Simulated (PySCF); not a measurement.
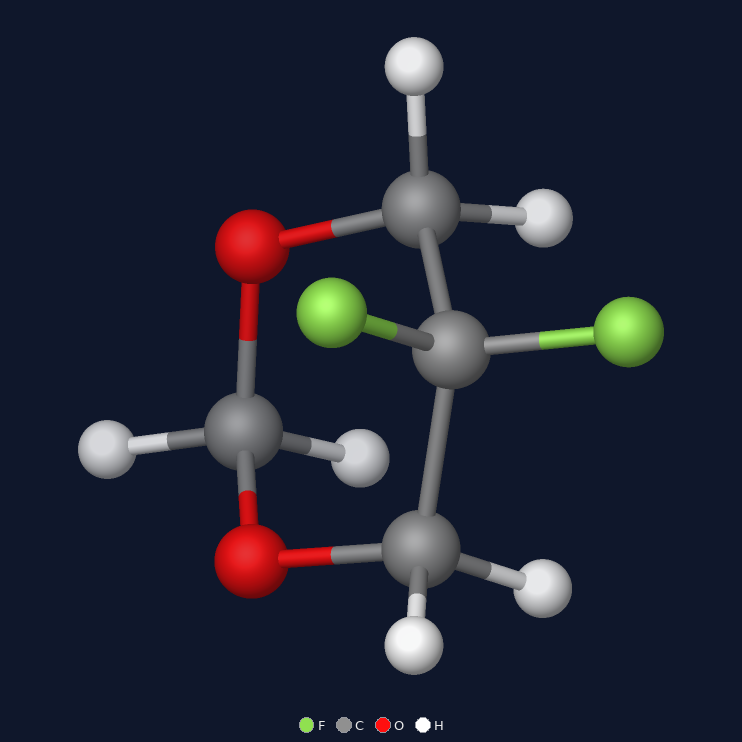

Rendered structure (ball-and-stick style). Every bond is drawn as one stick, whatever its order.

Computed geometry: PBE0-D3(BJ)/def2-SVP optimisation. No frequency run is at hand to confirm it as a minimum.

Identify the structure.

Formula C4H6F2O2. As SMILES it reads `FC1(F)COCOC1`. Independent rings (smallest set): 1 of 6 members. Among its groups: ether, C–F bond. The point group is Cs. Coordination: 4 C tetrahedral; 2 O bent.

The PBE0-D3(BJ)/def2-SVP geometry optimisation behind this (14 atoms in its input) took 2 min of wall time on one thread (processor not recorded).
